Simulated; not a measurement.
# AlP (model cell, started as NiAs type): heat capacity C_V against temperature, fitted and tested on a withheld row

System: AlP (model cell, started as NiAs type), 2 Al and 2 P in the cell, space group P6_3/mmc. Cell as run: a = 3.599, b = 3.599, c = 5.790 Å, angles 90.0, 90.0, 120.0°, 4 atoms. From the study “AlP (model cell, started as NiAs type): phonons and vibrational spectra”.

Method: DFT PBE, scalar-relativistic, plane waves, PAW. Settings shared by all rows: cutoff 420 eV, 12×12×6 k-mesh, 3×3×2 q-mesh, Methfessel-Paxton occupations, smearing width 0.15 eV. The program's warnings: phonon interpolation lacks quadrupole term. The starting cell was built on a prototype and not taken from a measurement, so the phase need not exist. These are harmonic frequencies at zero temperature: anharmonic shifts, linewidths and thermal expansion are left out.

Harmonic thermodynamic functions per atom, from the density of states. Interpolated from a 3×3×2 q mesh.

The table, with one value held back:

| temperature (K) | heat capacity C_V (J/mol-atom/K) |
| --- | --- |
| 0 | 0.00 |
| 50 | 2.83 |
| 100 | 10.57 |
| 200 | 19.20 |
| 300 | 22.09 |
| 400 | ? |
| 500 | 23.85 |
| 600 | 24.18 |
| 700 | 24.38 |
| 800 | 24.51 |
| 900 | 24.60 |
| 1000 | 24.66 |

Q: Fit the rows given and predict the heat capacity C_V at temperature = 400 K.

**Law.** At high temperature the harmonic heat capacity approaches 3R as C_V = 3R (1 − Θ²/20T² + b/T⁴), a parabola in 1/T², with Θ the second-moment Debye temperature. Only rows above 0.85 × 3R are used. In symbols, C_V = c0 + c1 w + c2 w², w = 10⁴/T², with heat capacity C_V in J/mol-atom/K.

**Fit.** Least squares on 7 rows gives c0 = 24.9431, c1 = -28.1537 and c2 = 22.2674.

| temperature (K) | w | computed | fit | computed − fit |
| --- | --- | --- | --- | --- |
| 300 | 0.11111 | 22.09 | 22.090 | 0.000 |
| 500 | 0.04 | 23.85 | 23.853 | -0.003 |
| 600 | 0.027778 | 24.18 | 24.178 | 0.002 |
| 700 | 0.020408 | 24.38 | 24.378 | 0.002 |
| 800 | 0.015625 | 24.51 | 24.509 | 0.001 |
| 900 | 0.012346 | 24.60 | 24.599 | 0.001 |
| 1000 | 0.01 | 24.66 | 24.664 | -0.004 |

The intercept, 24.94, stands against 3R = 24.94 J/(mol K). From the linear term, Θ = √(−20 × 10⁴ c1 / c0) = 475 K.

**Prediction.** At temperature = 400 K, w = 0.0625, so the law predicts 23.270 J/mol-atom/K. The computed value is 23.27 J/mol-atom/K, within one unit of its last digit of the prediction. The row lies between fitted rows, so this is an interpolation. The miss is of the size of the rounding of the printed values.

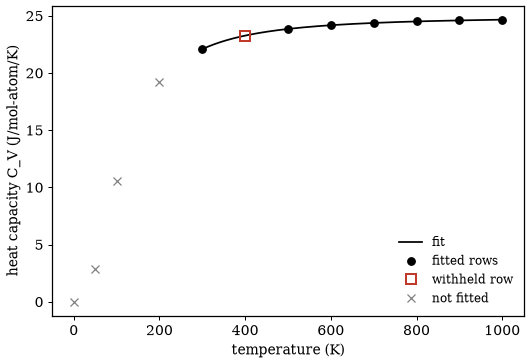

The rows, the fitted law and the withheld row.

Cost of the run (DFPT phonons, PBE, AlP, 4 atoms, k-mesh 12×12×6, cutoff 420 eV, q-mesh 3×3×2): 90 s of wall time on 4 threads of AMD EPYC 9R45 (Zen 5), shared host.

[Hosts, paths, dates, database ids (printed as entryN), source tags and the programs' standing remarks are cut or masked in the printed files.]
